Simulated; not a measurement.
## Single-point calculation of CH₅NOSSi₂

- system: CH₅NOSSi₂
- method: B3LYP/pcseg-1, RKS, dispersion D3(BJ)

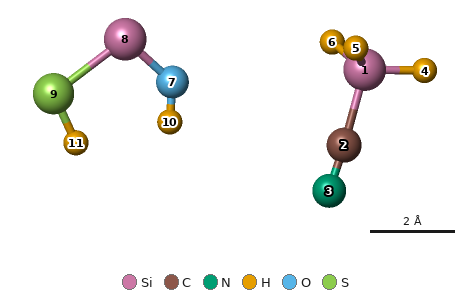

*The structure as given in the input (ball-and-stick view, seen at a tilt; atoms are numbered from 1 in the order of the input).*

**The input**
```yaml
crystal:
  periodic: [false, false, false]
  atoms:
    - {symbol: Si, position_ang: [2.017450, -0.314930, -0.044320]}
    - {symbol: C, position_ang: [1.042040, -0.363270, 1.550540]}
    - {symbol: N, position_ang: [0.397350, -0.382780, 2.498480]}
    - {symbol: H, position_ang: [3.403380, -0.544300, 0.380200]}
    - {symbol: H, position_ang: [1.857130, 1.018850, -0.612300]}
    - {symbol: H, position_ang: [1.538100, -1.411540, -0.877800]}
    - {symbol: O, position_ang: [-2.542500, 0.446940, -1.054520]}
    - {symbol: Si, position_ang: [-3.376900, 0.918200, -2.357760]}
    - {symbol: S, position_ang: [-5.410150, 1.200630, -1.591690]}
    - {symbol: H, position_ang: [-2.859810, 0.315310, -0.156330]}
    - {symbol: H, position_ang: [-5.200620, 0.896470, -0.312890]}
basis:
  gaussian:
    orbitals: pcseg-1.json
hamiltonian:
  xc: {name: B3LYP}
  dispersion: d3bj
```

Launched with:
```bash
dft run input.yaml --threads 1 --pin off --max-ram 2610MiB --events-out events.jsonl --progress --plain --runs-dir runs
```

**Log**
```
Functional definition: B3LYP
  name "B3LYP"
  parameter a0 = 0.2
  parameter ax = 0.72
  parameter ac = 0.81
  exchange = (1 - a0 - ax)*slater_x + ax*b88_x + a0*exact_x
  correlation = (1 - ac)*vwn_rpa_c + ac*lyp_c
1185 factors; integrals over basis functions are off by at most 1.5e-3 eV
mean field evaluation 1: about -31237.0680 eV, gradient 6.7e1 eV
mean field evaluation 2: about -31212.1498 eV, gradient 1.3e2 eV
mean field evaluation 4: about -31245.8262 eV, gradient 8.0e0 eV
mean field evaluation 8: about -31246.1722 eV, gradient 1.4e0 eV
mean field evaluation 16: about -31246.1768 eV, gradient 1.3e-4 eV
mean field -31246.17681459 eV, -1148.2758185168 hartree, gradient 3.8e-5 eV, S^2 0.000000; 0 other end points of the search recorded, 0 dependent functions left out
reference -31246.17717452 eV, -1148.2758317441 hartree; 35, 35 occupied and 86, 86 virtual orbitals, 1185 factors
Total energy: -31246.58483545 eV, -1148.2908130068 hartree
```

**Results in brief**

```tsv
quantity	value
outcome	converged
total energy	−1148.290813 hartree
SCF energy	−1148.275832 hartree
dispersion energy	−0.014981 hartree
basis functions	121
SCF solution under orbital rotations	stable
hardware	1 thread of Intel Xeon @ 2.50GHz (Skylake/Cascade Lake), 189 GiB of memory available, shared host
wall time	8.4 s
peak memory	0.26 GiB
```
